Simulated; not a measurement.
# Al(100) / 1 layer Rh(100) / Al(100): resistance against film thickness, part 2 of 2

Wanted: interface resistance and thickness dependence for Al(100) / 1 layer Rh(100) / Al(100).

unnamed code; plane-wave DFT, PBE, PAW files; ballistic transport by layer matching (Landauer), zero bias; PAW set soft_1 (the session's first sound run).

So far. Step 2 (With 1 layer): The lead's potential steps by 34 meV from period to period, which the log calls too much for a lead. The program estimates the junction's conductance to 6.8 % from the k-mesh, 0.7 % from the leads' distance from neutral and 9.2 % from their steps. Step 3 (With 3 layers, film layers 3): The conductance of the junction is 3.9e14 S/m², 46 % under the 7.2e14 S/m² of the last finished run.

## 4. With 5 layers, k-mesh 13×13×1, film layers 5

The stack now holds 5 film layers; the k-mesh follows the cell, and the energies span -0.27 to 0.27 eV.

System of this step: Al(100) / 5 layers Rh(100) / Al(100). The cell holds 14 atoms: 9 Al and 5 Rh. Its edges and angles: a = 2.862 Å, b = 2.862 Å, c = 26.608 Å, α = 90.0°, β = 90.0°, γ = 90.0°. It derives from Al and Rh. Regions: lead, 9 atoms (9 Al); films, 5 atoms (5 Rh). The structure is stacked along c, and the current runs across the ab planes.

Contents of input.yaml:

```yaml
crystal:
  lattice:
    - [2.862347037, 0.0, 0.0]
    - [0.0, 2.862347037, 0.0]
    - [0.0, 0.0, 26.6081200358]
  atoms:
    - { symbol: Al, position: [0.0, 0.0, 0.0380332206] }
    - { symbol: Al, position: [0.5, 0.5, 0.1140996619] }
    - { symbol: Al, position: [0.0, 0.0, 0.1901661032] }
    - { symbol: Al, position: [0.5, 0.5, 0.2662325444] }
    - { symbol: Rh, position: [0.0, 0.0, 0.3358059679] }
    - { symbol: Rh, position: [0.5, 0.5, 0.3988863737] }
    - { symbol: Rh, position: [0.0, 0.0, 0.4619667794] }
    - { symbol: Rh, position: [0.5, 0.5, 0.5250471851] }
    - { symbol: Rh, position: [0.0, 0.0, 0.5881275908] }
    - { symbol: Al, position: [0.5, 0.5, 0.6577010143] }
    - { symbol: Al, position: [0.0, 0.0, 0.7337674556] }
    - { symbol: Al, position: [0.5, 0.5, 0.8098338968] }
    - { symbol: Al, position: [0.0, 0.0, 0.8859003381] }
    - { symbol: Al, position: [0.5, 0.5, 0.9619667794] }
kpoints:
  mp_grid: { grid: [13, 13, 1] }
hamiltonian:
  xc: pbe
  pseudopotentials: { kind: paw, paw: { folder: soft_1 } }
scf:
  occupations: { method: fermi_dirac, width: 0.1 }
output:
  transmission:
    leads: [[0, 1]]
    kmesh: [26, 26]
    e_range: [-0.27, 0.27]
    de: 0.036
  write_potential: true
  write_density: true
  volumetric_format: npy
```

Command:

```sh
> dft run input.yaml --threads 4 --pin off --max-ram 8192MiB --backend cpu --events-out ev --progress --plain --runs-dir out
```

Numbers of over 12 decimals in the logs are rounded to 6 here.

Output:

```text
[...]
Crystal: 14 atoms, lattice volume = 218.001 Å³
Basis set: ecut = 420 eV, 4269 PW (Γ)
Bands: 70, of which v1, the nominal top of the filled ones, is band 56 counted from 1 (55 counted from 0)
Symmetry: 16 space group operations
[...]
k-points: 28 of 169
[...]
--- Transmission ---
  basis      : 69 plane waves across, 39 finite elements along
  points     : 105, standing for a mesh of 26 x 26
[...]
filled         : 13.1 meV under the level at which it is neutral
    channels       : 1.628698e0 a spin
[...]
slowest decay  : 0.0259 /Å at (0.5000, 0.4615)
  junction   : crystal 0 to crystal 0, -0.70 to 23.89 Å
    transmission   : 4.905098e-1 a spin
[...]
resistance     : 1.5585e-3 Ω µm² beyond half of each lead's own
[key lines of the parts left out:]
SCF converged after 9 iterations
Free energy (F): -36853.182153 eV
Fermi energy:    12.384370 eV
```

The job ended after 78 s (4 threads of Intel Xeon Platinum 8375C at 2.90GHz (Ice Lake), shared host; peak memory 0.93 GiB).

Numbers from this step:

| Quantity | Value |
| --- | --- |
| free energy | -36853.1822 eV |
| energy at zero smearing | -36852.9868 eV |
| Fermi energy | 12.38 eV |
| step of the lead's potential | 35.6 meV |
| estimated errors of the lead's conductance | 0, 5.4, 0.1 % (band edges, k-mesh, distance from neutral) |
| lead conductance per cell | 1.619 G₀ |
| conductance of the junction | 4.52e14 S/m² |
| junction conductance per cell | 0.4781 G₀ |
| estimated errors of the junction's conductance | 1.1, 0, 9.1, 55.7, 0.3 % (energy step, band edges, k-mesh, leads' steps, distance from neutral) |
| area resistance that the stack adds (contact term taken off, spin by spin) | 1.558 fΩ m² |

Per spin. Table of transmission, zone mean by energy, zero at the Fermi level:

```csv
energy (eV),"transmission, zone mean"
-0.270,0.523
-0.234,0.519
-0.198,0.516
-0.162,0.482
-0.126,0.456
-0.090,0.504
-0.054,0.487
-0.018,0.468
0.018,0.491
0.054,0.482
0.090,0.427
0.126,0.471
0.162,0.466
0.198,0.494
0.234,0.498
0.270,0.485
```

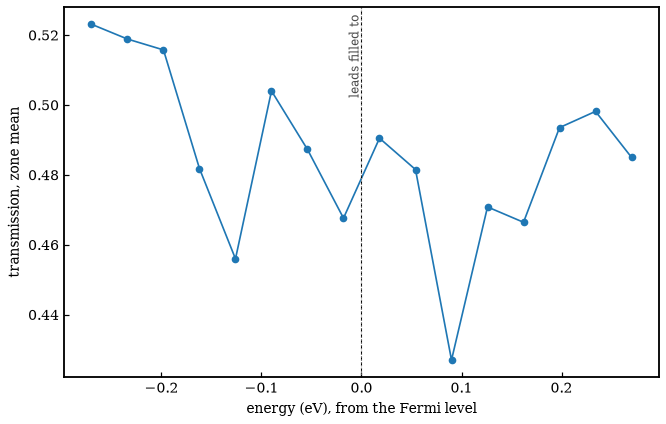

Transmission, zone mean, plotted against energy.

The conductance of the junction is 4.5e14 S/m², 16 % over the 3.9e14 S/m² of the last finished run, no more than the error estimates, leads' steps apart, of 9.6 and 9.1 % together. The estimate from the leads' steps, 56 %, is larger still.

## 5. With 7 layers, k-mesh 13×13×1, film layers 7

The stack now holds 7 film layers; the k-mesh follows the cell, and the energies span -0.27 to 0.27 eV.

System of this step: Al(100) / 7 layers Rh(100) / Al(100). The cell holds 16 atoms: 9 Al and 7 Rh. Its edges and angles: a = 2.862 Å, b = 2.862 Å, c = 29.965 Å, α = 90.0°, β = 90.0°, γ = 90.0°. It derives from Al and Rh. Regions: lead, 9 atoms (9 Al); films, 7 atoms (7 Rh). The structure is stacked along c, and the current runs across the ab planes.

input.yaml, the sections that differ from step 4:

```yaml
crystal:
  lattice:
    - [2.862347037, 0.0, 0.0]
    - [0.0, 2.862347037, 0.0]
    - [0.0, 0.0, 29.9650220502]
  atoms:
    - { symbol: Al, position: [0.0, 0.0, 0.0337724597] }
    - { symbol: Al, position: [0.5, 0.5, 0.1013173791] }
    - { symbol: Al, position: [0.0, 0.0, 0.1688622986] }
    - { symbol: Al, position: [0.5, 0.5, 0.236407218] }
    - { symbol: Rh, position: [0.0, 0.0, 0.2981865152] }
    - { symbol: Rh, position: [0.5, 0.5, 0.3542001902] }
    - { symbol: Rh, position: [0.0, 0.0, 0.4102138653] }
    - { symbol: Rh, position: [0.5, 0.5, 0.4662275403] }
    - { symbol: Rh, position: [0.0, 0.0, 0.5222412153] }
    - { symbol: Rh, position: [0.5, 0.5, 0.5782548903] }
    - { symbol: Rh, position: [0.0, 0.0, 0.6342685654] }
    - { symbol: Al, position: [0.5, 0.5, 0.6960478626] }
    - { symbol: Al, position: [0.0, 0.0, 0.763592782] }
    - { symbol: Al, position: [0.5, 0.5, 0.8311377014] }
    - { symbol: Al, position: [0.0, 0.0, 0.8986826209] }
    - { symbol: Al, position: [0.5, 0.5, 0.9662275403] }
# kpoints, hamiltonian, scf, output: as in step 4
```

Output:

```text
[...]
Crystal: 16 atoms, lattice volume = 245.504 Å³
Basis set: ecut = 420 eV, 4793 PW (Γ)
Bands: 89, of which v1, the nominal top of the filled ones, is band 73 counted from 1 (72 counted from 0)
Symmetry: 16 space group operations
[...]
k-points: 28 of 169
[...]
--- Transmission ---
  basis      : 69 plane waves across, 46 finite elements along
  points     : 105, standing for a mesh of 26 x 26
[...]
filled         : 5.3 meV under the level at which it is neutral
    channels       : 1.628698e0 a spin
[...]
slowest decay  : 0.0253 /Å at (0.5000, 0.4615)
  junction   : crystal 0 to crystal 0, -0.70 to 27.24 Å
    transmission   : 4.184617e-1 a spin
[...]
resistance     : 1.7773e-3 Ω µm² beyond half of each lead's own
[key lines of the parts left out:]
SCF converged after 10 iterations
Free energy (F): -49658.739253 eV
Fermi energy:    13.508321 eV
```

Run time: 1.8 min. Hardware: 4 threads; peak memory 1.1 GiB.

Numbers from this step:

```
free energy                                                                : -49658.7393 eV
energy at zero smearing                                                    : -49658.5014 eV
Fermi energy                                                               : 13.51 eV
step of the lead's potential                                               : 34 meV
estimated errors of the lead's conductance                                 : 0, 5.5, 0 % (band edges, k-mesh, distance from neutral)
lead conductance per cell                                                  : 1.620 G₀
conductance of the junction                                                : 4.12e14 S/m²
junction conductance per cell                                              : 0.4352 G₀
estimated errors of the junction's conductance                             : 0.3, 0, 11.2, 61.1, 0.1 % (energy step, band edges, k-mesh, leads' steps, distance from neutral)
area resistance that the stack adds (contact term taken off, spin by spin) : 1.777 fΩ m²
```

Per spin. Table of transmission, zone mean by energy, zero at the Fermi level:

| energy (eV) | transmission, zone mean |
| --- | --- |
| -0.270 | 0.445 |
| -0.234 | 0.480 |
| -0.198 | 0.486 |
| -0.162 | 0.485 |
| -0.126 | 0.465 |
| -0.090 | 0.463 |
| -0.054 | 0.421 |
| -0.018 | 0.447 |
| 0.018 | 0.418 |
| 0.054 | 0.447 |
| 0.090 | 0.389 |
| 0.126 | 0.426 |
| 0.162 | 0.500 |
| 0.198 | 0.518 |
| 0.234 | 0.517 |
| 0.270 | 0.568 |

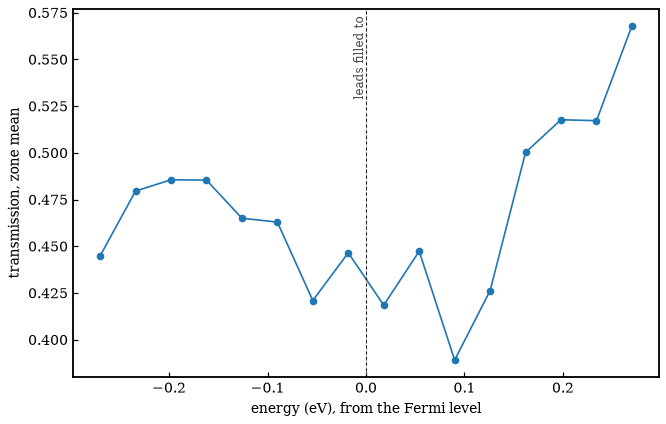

Transmission, zone mean, plotted against energy.

The conductance of the junction is 4.1e14 S/m², 9.0 % under the 4.5e14 S/m² of the last finished run, within the error estimates, leads' steps apart, of 9.1 and 11 %. The estimate from the leads' steps, 61 %, is larger still.

## 6. With 9 layers, k-mesh 13×13×1, film layers 9

The stack now holds 9 film layers; the k-mesh follows the cell, and the energies span -0.27 to 0.27 eV.

System of this step: Al(100) / 9 layers Rh(100) / Al(100). The cell holds 18 atoms: 9 Al and 9 Rh. Its edges and angles: a = 2.862 Å, b = 2.862 Å, c = 33.322 Å, α = 90.0°, β = 90.0°, γ = 90.0°. It derives from Al and Rh. Regions: lead, 9 atoms (9 Al); films, 9 atoms (9 Rh). The structure is stacked along c, and the current runs across the ab planes.

input.yaml, the sections that differ from step 5:

```yaml
crystal:
  lattice:
    - [2.862347037, 0.0, 0.0]
    - [0.0, 2.862347037, 0.0]
    - [0.0, 0.0, 33.3219240645]
  atoms:
    - { symbol: Al, position: [0.0, 0.0, 0.03037017] }
    - { symbol: Al, position: [0.5, 0.5, 0.0911105101] }
    - { symbol: Al, position: [0.0, 0.0, 0.1518508502] }
    - { symbol: Al, position: [0.5, 0.5, 0.2125911903] }
    - { symbol: Rh, position: [0.0, 0.0, 0.2681467459] }
    - { symbol: Rh, position: [0.5, 0.5, 0.3185175169] }
    - { symbol: Rh, position: [0.0, 0.0, 0.3688882879] }
    - { symbol: Rh, position: [0.5, 0.5, 0.4192590589] }
    - { symbol: Rh, position: [0.0, 0.0, 0.46962983] }
    - { symbol: Rh, position: [0.5, 0.5, 0.520000601] }
    - { symbol: Rh, position: [0.0, 0.0, 0.570371372] }
    - { symbol: Rh, position: [0.5, 0.5, 0.620742143] }
    - { symbol: Rh, position: [0.0, 0.0, 0.6711129141] }
    - { symbol: Al, position: [0.5, 0.5, 0.7266684696] }
    - { symbol: Al, position: [0.0, 0.0, 0.7874088097] }
    - { symbol: Al, position: [0.5, 0.5, 0.8481491498] }
    - { symbol: Al, position: [0.0, 0.0, 0.9088894899] }
    - { symbol: Al, position: [0.5, 0.5, 0.96962983] }
# kpoints, hamiltonian, scf, output: as in step 5
```

Output:

```text
[...]
Crystal: 18 atoms, lattice volume = 273.008 Å³
Basis set: ecut = 420 eV, 5339 PW (Γ)
Bands: 108, of which v1, the nominal top of the filled ones, is band 90 counted from 1 (89 counted from 0)
Symmetry: 16 space group operations
[...]
k-points: 28 of 169
[...]
--- Transmission ---
  basis      : 69 plane waves across, 52 finite elements along
  points     : 105, standing for a mesh of 26 x 26
[...]
filled         : 15.9 meV under the level at which it is neutral
    channels       : 1.628698e0 a spin
[...]
slowest decay  : 0.0261 /Å at (0.5000, 0.4615)
  junction   : crystal 0 to crystal 0, -0.70 to 30.60 Å
    transmission   : 4.785147e-1 a spin
[...]
resistance     : 1.7889e-3 Ω µm² beyond half of each lead's own
[key lines of the parts left out:]
SCF converged after 10 iterations
Free energy (F): -62464.239007 eV
Fermi energy:    14.390450 eV
```

Elapsed: 2.3 min, on 4 threads; peak memory 1.3 GiB.

This step gave:

| Quantity | Value |
| --- | --- |
| free energy | -62464.2390 eV |
| energy at zero smearing | -62463.9305 eV |
| Fermi energy | 14.39 eV |
| step of the lead's potential | 32.9 meV |
| estimated errors of the lead's conductance | 0, 5.4, 0.1 % (band edges, k-mesh, distance from neutral) |
| lead conductance per cell | 1.619 G₀ |
| conductance of the junction | 4.10e14 S/m² |
| junction conductance per cell | 0.4330 G₀ |
| estimated errors of the junction's conductance | 0.4, 1.1, 11.2, 73, 1.8 % (energy step, band edges, k-mesh, leads' steps, distance from neutral) |
| area resistance that the stack adds (contact term taken off, spin by spin) | 1.789 fΩ m² |

Per spin. Table of transmission, zone mean by energy, zero at the Fermi level:

```csv
energy (eV),"transmission, zone mean"
-0.270,0.440
-0.234,0.435
-0.198,0.411
-0.162,0.398
-0.126,0.375
-0.090,0.384
-0.054,0.373
-0.018,0.426
0.018,0.479
0.054,0.436
0.090,0.442
0.126,0.486
0.162,0.465
0.198,0.495
0.234,0.461
0.270,0.484
```

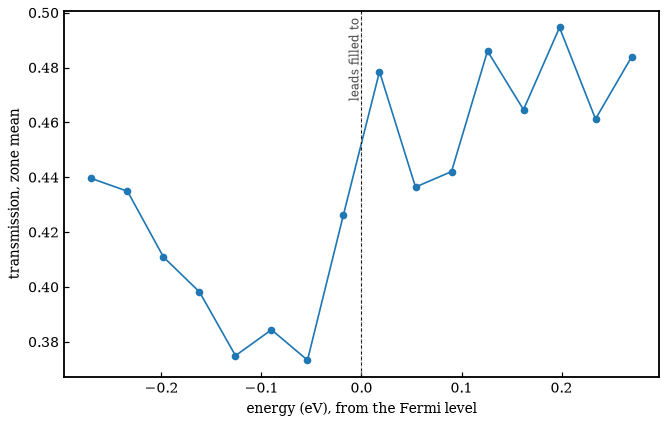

Transmission, zone mean, plotted against energy.

The conductance of the junction is 4.1e14 S/m², 0.50 % under the 4.1e14 S/m² of the last finished run, within the error estimates, leads' steps apart, of 11 and 11 %. The estimate from the leads' steps, 73 %, is larger still.

## 7. All levels side by side

Times are for 4 threads of Intel Xeon Platinum 8375C at 2.90GHz (Ice Lake), shared host. The series side by side:

```csv
no.,film layers,"area resistance that the stack adds (contact term taken off, spin by spin) (fΩ m²)",conductance of the junction (S/m²),time,memory (GiB)
1,1,0.7304,7.23e14,1.9 min,0.71
2,3,1.906,3.91e14,70 s,0.89
3,5,1.558,4.52e14,78 s,0.93
4,7,1.777,4.12e14,1.8 min,1.1
5,9,1.789,4.10e14,2.3 min,1.3
```

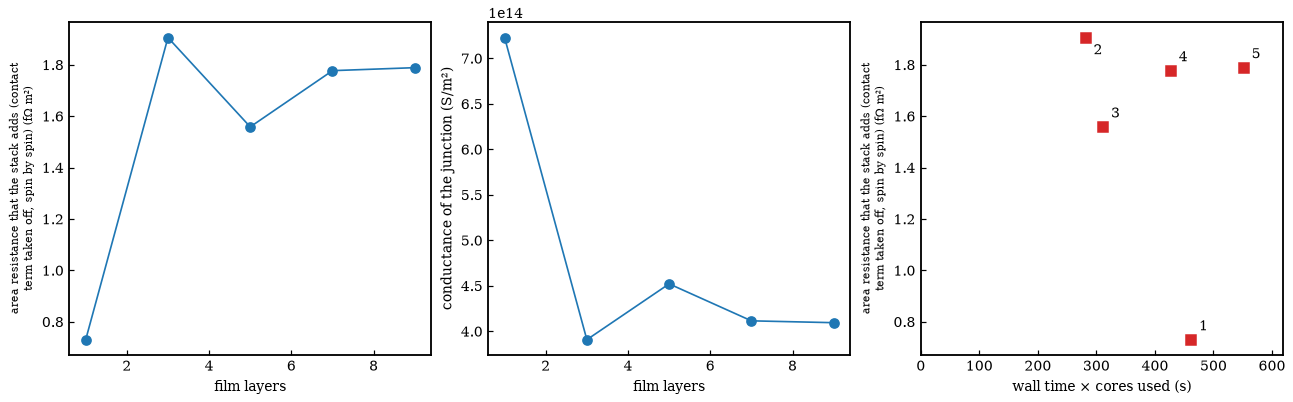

The series as plots; the last panel sets the first result against cost, with the runs numbered as in the table.

## 8. With 3 layers

This step: plane-wave DFT, PBE, PAW files; ballistic transport by layer matching (Landauer), zero bias; changed: output.transmission.temperature = 150.0, output.transmission.e_range = [-5, 2], output.transmission.de = 0.035; PAW set soft_1.

System of this step: Al(100) / 3 layers Rh(100) / Al(100). The cell holds 12 atoms: 9 Al and 3 Rh. Its edges and angles: a = 2.862 Å, b = 2.862 Å, c = 23.251 Å, α = 90.0°, β = 90.0°, γ = 90.0°. It derives from Al and Rh. Regions: lead, 9 atoms (9 Al); films, 3 atoms (3 Rh). The structure is stacked along c, and the current runs across the ab planes.

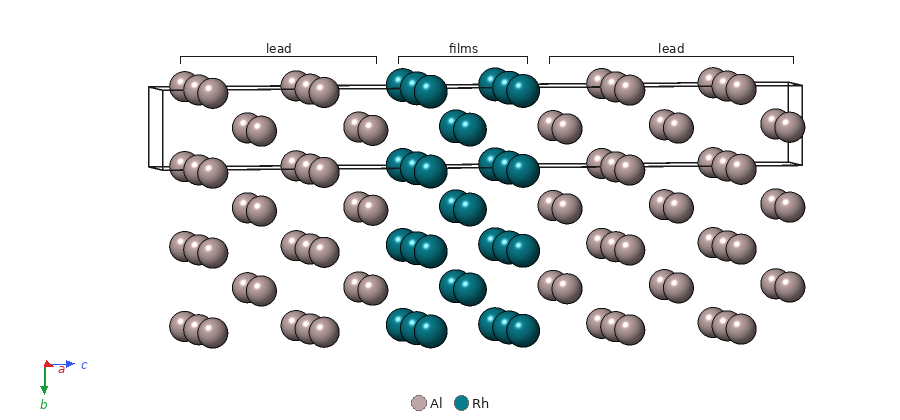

The cell of this step (aluminium light grey, rhodium blue). 2×3×1 cells are drawn. Some periodic images of atoms are drawn too.

Contents of input.yaml:

```yaml
crystal:
  lattice:
    - [2.862347037, 0.0, 0.0]
    - [0.0, 2.862347037, 0.0]
    - [0.0, 0.0, 23.2512180215]
  atoms:
    - { symbol: Al, position: [0.0, 0.0, 0.043524279] }
    - { symbol: Al, position: [0.5, 0.5, 0.130572837] }
    - { symbol: Al, position: [0.0, 0.0, 0.2176213949] }
    - { symbol: Al, position: [0.5, 0.5, 0.3046699529] }
    - { symbol: Rh, position: [0.0, 0.0, 0.3842880616] }
    - { symbol: Rh, position: [0.5, 0.5, 0.456475721] }
    - { symbol: Rh, position: [0.0, 0.0, 0.5286633804] }
    - { symbol: Al, position: [0.5, 0.5, 0.6082814891] }
    - { symbol: Al, position: [0.0, 0.0, 0.6953300471] }
    - { symbol: Al, position: [0.5, 0.5, 0.7823786051] }
    - { symbol: Al, position: [0.0, 0.0, 0.869427163] }
    - { symbol: Al, position: [0.5, 0.5, 0.956475721] }
kpoints:
  mp_grid: { grid: [13, 13, 2] }
hamiltonian:
  xc: pbe
  pseudopotentials: { kind: paw, paw: { folder: soft_1 } }
scf:
  occupations: { method: fermi_dirac, width: 0.1 }
output:
  transmission:
    leads: [[0, 1]]
    kmesh: [26, 26]
    e_range: [-5, 2]
    de: 0.035
    temperature: 150.0
  write_potential: true
  write_density: true
  volumetric_format: npy
```

Output:

```text
[...]
Crystal: 12 atoms, lattice volume = 190.498 Å³
Basis set: ecut = 420 eV, 3729 PW (Γ)
Bands: 51, of which v1, the nominal top of the filled ones, is band 39 counted from 1 (38 counted from 0)
Symmetry: 16 space group operations
[...]
k-points: 56 of 338
[...]
SCF iter   1: F=—  HF=-24060.522043 eV  |F-HF|=—  |Δ(HF+E_count)|=         —  Δρ=1.74e-1  dr2=7.71e2  ethr=3.10e-3  ⟨swp⟩=7.2  Hψ=11922  notcnv=0
[...]
SCF iter  10: F=-24047.681180 eV  HF=-24047.681180 eV  |F-HF|=3.05e-8  |Δ(HF+E_count)|=   1.77e-8  Δρ=1.74e-6  dr2=3.15e-8  ethr=1.28e-10  ⟨swp⟩=7.6  Hψ=8046  notcnv=0
SCF 1 converged in 10 iterations: F = -24047.681180 eV  dr2 = 3.15e-8
[...]
transmission: 349 of 3465 steps passed
transmission: 693 of 3465 steps passed
[...]
transmission: 3465 of 3465 steps passed
SCF converged after 10 iterations
Free energy (F): -24047.681180 eV
[...]
Internal energy: -24047.401309 eV  (E = F + TS)
E sigma→0 (E₀):  -24047.541244 eV
Entropy (-TS):   -0.279871 eV (-23.323 meV/atom)
Fermi energy:    10.962570 eV
[...]
--- Band table (eV; the first three rows and the last of 56) ---
  k-point 0: bands = [... 35 lower, 10.9815, 10.9815, 11.0939, 11.2501, 12.0124, 14.0570, 15.0276, 16.2994, ... 8 higher]
  k-point 1: bands = [... 35 lower, 10.6708, 10.9815, 10.9815, 11.2501, 12.9790, 12.9867, 15.6641, 16.2988, ... 8 higher]
  k-point 2: bands = [... 35 lower, 10.5966, 11.1346, 11.1711, 11.2435, 12.2118, 14.3258, 14.4660, 14.7662, ... 8 higher]
  k-point 55: bands = [... 35 lower, 10.5822, 10.6243, 10.6724, 10.8357, 10.9163, 10.9691, 11.1674, 11.2112, ... 8 higher]
--- Transmission ---
  basis      : 69 plane waves across, 33 finite elements along
  points     : 105, standing for a mesh of 26 x 26
[...]
channels       : 1.628698e0 a spin
    conductance    : none, the energies end too early or step too widely for 150 K: set another output.transmission.e_range or a lower de, or, where they end at an eighth of basis.ecutwfc, a higher one
    slowest decay  : 0.0265 /Å at (0.5000, 0.4615)
  junction   : crystal 0 to crystal 0, -0.70 to 20.53 Å
    transmission   : 4.045609e-1 a spin
[...]
```

The job ended after 6.1 min (4 threads; peak memory 0.9 GiB).

Numbers from this step:

```yaml
free_energy: -24047.6812 eV
energy_at_zero_smearing: -24047.5412 eV
fermi_energy: 10.96 eV
step_of_the_lead_s_potential: 32.6 meV
```

Per spin. Table of transmission, zone mean by energy, zero at the Fermi level:

```csv
energy (eV),"transmission, zone mean"
-5.0000,0.494
-4.7550,0.560
-4.6150,0.617
-4.5100,0.579
-4.2650,0.491
-3.9850,0.440
-3.7400,0.509
-3.4950,0.596
-3.2500,0.596
-3.1100,0.623
-3.0050,0.649
-2.7600,0.744
-2.5150,0.744
-2.3750,0.786
-2.2350,0.766
-2.2000,0.787
-1.9900,0.727
-1.7450,0.627
-1.5000,0.618
-1.3600,0.675
-1.2550,0.647
-1.0100,0.596
-0.7650,0.555
-0.4850,0.496
-0.2400,0.486
0.0050,0.405
0.2500,0.549
0.4950,0.519
0.7400,0.515
0.9850,0.576
1.2650,0.593
1.5100,0.611
1.7550,0.652
2.0000,0.684
```

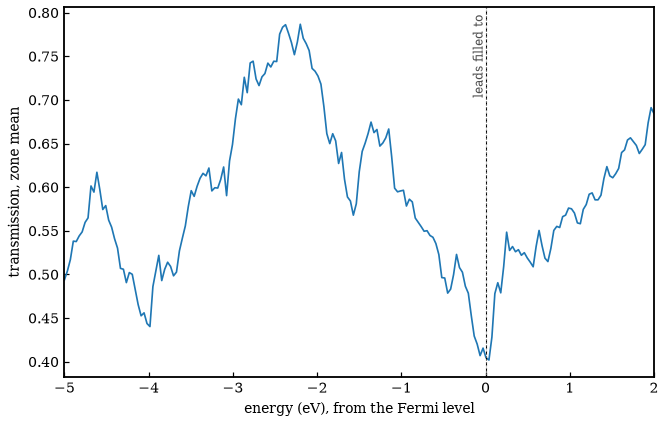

Transmission, zone mean against energy.

With these settings the solved energies don't cover or resolve the Fermi function, so the program prints no conductance.

## 9. Outcome

| Property | Result |
| --- | --- |
| area resistance, 1 layer | 0.730 fΩ m² |
| area resistance, 3 layers | 1.91 fΩ m² |
| area resistance, 5 layers | 1.56 fΩ m² |
| area resistance, 7 layers | 1.78 fΩ m² |
| area resistance, 9 layers | 1.79 fΩ m² |

**Reading.** The stack adds 0.73 fΩ m² with 1 layer and 1.8 fΩ m² with 9. From 3 layers on no step exceeds the two runs' error estimates together, as expected where only the two interfaces scatter; half the mean, 0.88 fΩ m², is a rough coherent figure for one interface. Atoms sit on ideal sites and aren't relaxed. A lead's potential steps by up to 36 meV from period to period, which the log calls too much, so longer leads could move the result. The program's error estimates for the conductances, leads' steps apart, run from 6.8 to 11 %. The program's estimate of the error from the leads' steps alone runs to 73 %. Rh(100) is stretched by 6.4 % in plane to fit Al(100).

[Logs are printed without paths, hosts, clocks, repeated set-up lines and the standing remarks that a program may print on its own settings, such as how far it seeks lower states.]

[Hosts, paths, dates, database ids (printed as entryN), source tags and the programs' standing remarks are cut or masked in the printed files.]
